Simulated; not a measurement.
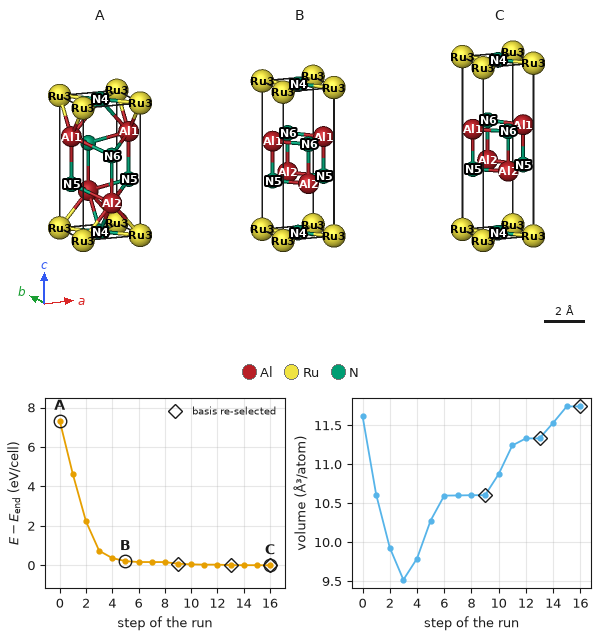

Frames of a relaxation of solid Al$_{2}$RuN$_{3}$ (a generated structure, set up in P-4m2) (coarse preliminary run), marked on the history of the run. The picture is a ball-and-stick view of the cell of the calculation, seen slightly off an axis.

These are results of DFT PBE, scalar-relativistic, plane waves, PAW, not measurements.

Input file:
```yaml
crystal:
  lattice:
    - [3.16754939, 0.0, 0.0]
    - [0.0, 3.16754939, 0.0]
    - [0.0, 0.0, 6.94856386]
  atoms:
    - { symbol: Al, position: [0.0, 0.5, 0.73723203] }
    - { symbol: Al, position: [0.5, 0.0, 0.26276797] }
    - { symbol: Ru, position: [0.0, 0.0, 0.0], spin: 1.0 }
    - { symbol: "N", position: [0.5, 0.5, 0.0] }
    - { symbol: "N", position: [0.0, 0.5, 0.37740001] }
    - { symbol: "N", position: [0.5, 0.0, 0.62259999] }
basis:
  ecutwfc: 420
kpoints:
  mp_grid: { grid: [6, 6, 4] }
hamiltonian:
  xc: pbe
scf:
  occupations: { method: gaussian, width: 0.1 }
  lower_state_search: "off"
output:
  forces: true
  stress: true
  eigenvalues: true
  populations: true
magnetization:
  spin_polarized: true
relax:
  adjacent_minimum: "off"
  f_tol: 0.04
  max_steps: 70
  cell: { stress_tol: 0.4 }
```

Launched with:
```bash
dft run input.yaml --threads 1 --pin off --max-ram 2560MiB --backend cpu --events-out ev --progress --plain --runs-dir out
```

Q: What happens along the run?

A: The largest moves relative to the cell, 1.14 Å, are those of Al1 and Al2. Al2 goes along +c. By element the largest moves are Al 1.14 Å, N 0.03 Å. Ru stays in place. The drawn cell changes as follows: a = b 3.168 → 2.787 Å (−12.0 %), c 6.949 → 9.070 Å (+30.5 %); the volume changes by +1.1 %. Near-neighbour distances that change, for instance: Al1–N4 2.417 → 3.786 Å, Al1–Ru3 2.417 → 3.786 Å, Al1–N5 2.500 → 2.093 Å, Al1–N6 2.377 → 1.972 Å. Bond angles that change, for instance: N6–Al1–N6 140.8° → 176.3°, Al1–N6–Al1 140.8° → 176.3°, Al1–N6–Al1 83.6° → 89.9°. The space group stays P-4m2 (No. 115). After 13 accepted moves (16 points after the start) the energy has fallen by 7.324 eV per cell of the calculation. The largest force component goes from 4.8 to 0.005 eV/Å. The pressure goes from −17.30 to 0.12 GPa. At 3 points the geometry stayed and the basis and grid were re-selected for the new cell (energy shift of 82.4 meV per cell of the calculation at most each time). The program noted that the starting moments weren't kept. Energy changes below include the shifts from bases selected anew. From step 0 to 5: Al atoms move most (0.82 Å), volume −11.5 %, energy −7.110 eV per cell of the calculation. From step 5 to 16: Al atoms move most (0.18 Å), volume +14.3 %, energy −0.214 eV per cell of the calculation.

```tsv
step	E − E(0), meV/atom	largest force component, eV/Å	pressure, GPa	volume, Å³/atom	note
0	0.00	4.7879	-17.30	11.620	
1	-451.29	4.3296	-15.77	10.612	
2	-849.41	3.2105	-9.95	9.931	
3	-1097.48	1.0802	3.50	9.518	
4	-1159.27	0.3962	4.49	9.791	
5	-1185.08	0.0978	-0.26	10.279	
6	-1192.51	0.1590	-0.20	10.599	
7	-1192.91	0.0536	0.12	10.601	
8	-1192.93	0.0271	0.17	10.604	
9	-1206.66	0.0315	1.49	10.604	same geometry, new basis
10	-1212.31	0.0184	1.27	10.875	
11	-1214.67	0.0146	0.24	11.243	
12	-1214.58	0.0025	0.00	11.333	
13	-1218.78	0.0046	0.52	11.333	same geometry, new basis
14	-1219.37	0.0052	0.28	11.533	
15	-1219.16	0.0073	0.06	11.744	
16	-1220.67	0.0050	0.12	11.744	same geometry, new basis
```

The PBE cell relaxation behind this (6 atoms in its input) took 2.4 min (wall time) on one thread of Intel Xeon Gold 6455B (Sapphire Rapids), with a peak memory of 0.46 GiB. The host was shared, and the program was a development build.
